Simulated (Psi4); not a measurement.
# MP2/def2-TZVPD (density fitting for correlation, ints tolerance 1e-06, sweep point 3) run of SiH2O (oxosilane)

What is the vertical ionisation energy of SiH2O (oxosilane) at MP2/def2-TZVPD (density fitting for correlation, ints tolerance 1e-06, sweep point 3)? 

The results are computed with Psi4 1.11.

4 further runs of the same task are left out: 4 set aside as unsound or not needed.

## 1. The molecule

The species is SiH2O (4 atoms), meant as a singlet with charge 0. As SMILES, `O=[SiH2]`. Geometry: relaxed at PBE0-D4/def2-TZVP.

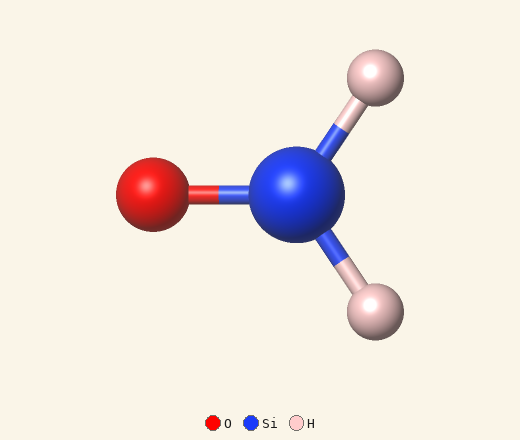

Viewed from a chosen angle; oxygen red, silicon blue, hydrogen pink.

## 2. A single-point energy at MP2/def2-TZVPD (density fitting for correlation, ints tolerance 1e-06, sweep point 3)

The input, input.dat:

```
memory 1.6 GB

molecule molecule1 {
  0 1
  O     -0.53517044     0.78140175     2.77695254
  Si    -0.01266117     0.01851932     0.06595144
  H      0.83129052    -2.54357136    -0.71091497
  H     -0.28345892     1.74365030    -2.13217799
  units au
  symmetry c1
}

set globals {
  basis           def2-TZVPD
  reference       rhf
  puream          true
  scf_type        direct
  num_frozen_docc 6
  ints_tolerance  1e-06
  maxiter         60
}

result, w = energy('mp2', return_wfn=True)
```

On the command line:

```bash
psi4 -n 1 input.dat output.dat
```

output.dat (excerpt; [...] marks lines left out):

```text
[...]
  Running in c1 symmetry.
[...]
  Nuclear repulsion =   52.484790023665980
[...]
  Multiplicity = 1
[...]
  Nalpha       = 12
  Nbeta        = 12
[...]
    Number of basis functions: 101
[...]
   @DF-RHF iter   1:  -364.82614532228098   -7.05383e-01   6.10447e-03 DIIS/ADIIS
[...]
   @RHF iter  17:  -364.98618448324680   -9.60654e-12   8.24112e-09 DIIS
[...]
    Orbital Energies [Eh]
    ---------------------
    Doubly Occupied:
       1A    -68.824298     2A    -20.511432     3A     -6.172947
       4A     -4.281089     5A     -4.277541     6A     -4.277467
       7A     -1.246290     8A     -0.701868     9A     -0.551831
      10A     -0.524325    11A     -0.455376    12A     -0.444138
[...]
  @RHF Final Energy:  -364.98618448324680
   => Energetics <=
    Nuclear Repulsion Energy =             52.4847900236659797
    One-Electron Energy =                -610.4047461660484259
    Two-Electron Energy =                 192.9337716591357150
    Total Energy =                       -364.9861844832468023
[...]
 Multipole Moments:
 ------------------------------------------------------------------------------------
     Multipole            Electronic (a.u.)      Nuclear  (a.u.)        Total (a.u.)
 ------------------------------------------------------------------------------------
 L = 1.  Multiply by 2.5417464519 to convert [e a0] to [Debye]
 Dipole X            :         -0.1338951            0.4532372            0.3193421
 Dipole Y            :          0.1955599           -0.6618064           -0.4662464
 Dipole Z            :          0.6955261           -2.3521705           -1.6566444
 Magnitude           :                                                    1.7503817
[...]
```

Run time: 12 s. Hardware: 1 thread of Intel Xeon at 2.50GHz (Skylake/Cascade Lake), shared host; peak memory 0.22 GiB.

## 3. The doublet cation at the same level

The input, job.in:

```
memory 1.6 GB

molecule molecule1 {
  1 2
  O     -0.53517044     0.78140175     2.77695254
  Si    -0.01266117     0.01851932     0.06595144
  H      0.83129052    -2.54357136    -0.71091497
  H     -0.28345892     1.74365030    -2.13217799
  units au
  symmetry c1
}

set basis def2-TZVPD
set reference uhf
set puream true
set scf_type direct
set num_frozen_docc 6
set ints_tolerance 1e-06
set maxiter 100

e_tot = energy('mp2')
```

On the command line:

```bash
psi4 -n 1 job.in job.out
```

job.out (excerpt; [...] marks lines left out):

```text
[...]
  Running in c1 symmetry.
[...]
  Nuclear repulsion =   52.484790023665980
[...]
  Multiplicity = 2
[...]
  Nalpha       = 12
  Nbeta        = 11
[...]
    Number of basis functions: 101
[...]
   @DF-UHF iter   1:  -364.36273385431980   -2.41972e-01   5.83323e-03 DIIS/ADIIS
[...]
   @UHF iter  22:  -364.65668318939987   -3.12639e-12   6.62883e-09 DIIS
[...]
   @S^2 Observed:                7.604468306E-01
[...]
    Orbital Energies [Eh]
    ---------------------
    Alpha Occupied:
       1A    -69.126316     2A    -20.934830     3A     -6.475914
       4A     -4.582108     5A     -4.581742     6A     -4.579177
       7A     -1.706807     8A     -1.004887     9A     -0.982694
      10A     -0.885183    11A     -0.882538    12A     -0.771045
    Alpha Virtual:
      13A     -0.212316    14A     -0.137494    15A     -0.095528
      16A     -0.081458    17A     -0.044319    18A     -0.039838
      19A     -0.023700    20A     -0.020827    21A     -0.018759
      22A      0.006648    23A      0.032114    24A      0.045547
      25A      0.060738    26A      0.085924    27A      0.120508
[...]
  @UHF Final Energy:  -364.65668318939987
   => Energetics <=
    Nuclear Repulsion Energy =             52.4847900236659797
    One-Electron Energy =                -602.5297441333425468
    Two-Electron Energy =                 185.3882709202767671
    Total Energy =                       -364.6566831893998142
  UHF NO Occupations:
  HONO-2 :   10  A 1.9982440
  HONO-1 :   11  A 1.9981555
[...]
 Multipole Moments:
 ------------------------------------------------------------------------------------
     Multipole            Electronic (a.u.)      Nuclear  (a.u.)        Total (a.u.)
 ------------------------------------------------------------------------------------
 L = 1.  Multiply by 2.5417464519 to convert [e a0] to [Debye]
 Dipole X            :         -0.2183705            0.4532372            0.2348667
 Dipole Y            :          0.3189219           -0.6618064           -0.3428845
 Dipole Z            :          1.1337469           -2.3521705           -1.2184236
 Magnitude           :                                                    1.2873570
[...]
```

Run time: 15 s. Hardware: 1 thread of Intel Xeon at 2.50GHz (Skylake/Cascade Lake), shared host; peak memory 0.22 GiB.

## 4. Summary of results

Level: MP2/def2-TZVPD (density fitting for correlation, ints tolerance 1e-06, sweep point 3), 6 core orbitals frozen.

| quantity | value |
| --- | --- |
| singlet SiH2O: total energy | -365.34287 Eh |
| singlet SiH2O: HOMO energy (Hartree–Fock orbitals) | -12.09 eV |
| singlet SiH2O: LUMO energy (Hartree–Fock orbitals) | 0.72 eV |
| singlet SiH2O: HOMO–LUMO gap (Hartree–Fock orbitals) | 12.81 eV |
| singlet SiH2O: correlation energy (6 core orbitals frozen) | -356.7 mEh |
| doublet cation: total energy | -364.92931 Eh |
| doublet cation: HOMO energy (Hartree–Fock orbitals) (highest over α and β) | -20.98 eV |
| doublet cation: LUMO energy (Hartree–Fock orbitals) (lowest over α and β) | -6.72 eV |
| doublet cation: correlation energy (6 core orbitals frozen) | -272.6 mEh |
| doublet cation: ⟨S²⟩ of the reference determinant | 0.760 |
| vertical ionisation energy (to the doublet cation) | 11.253 eV |

What this shows: The vertical ionisation energy comes to 11.25 eV (260 kcal/mol).
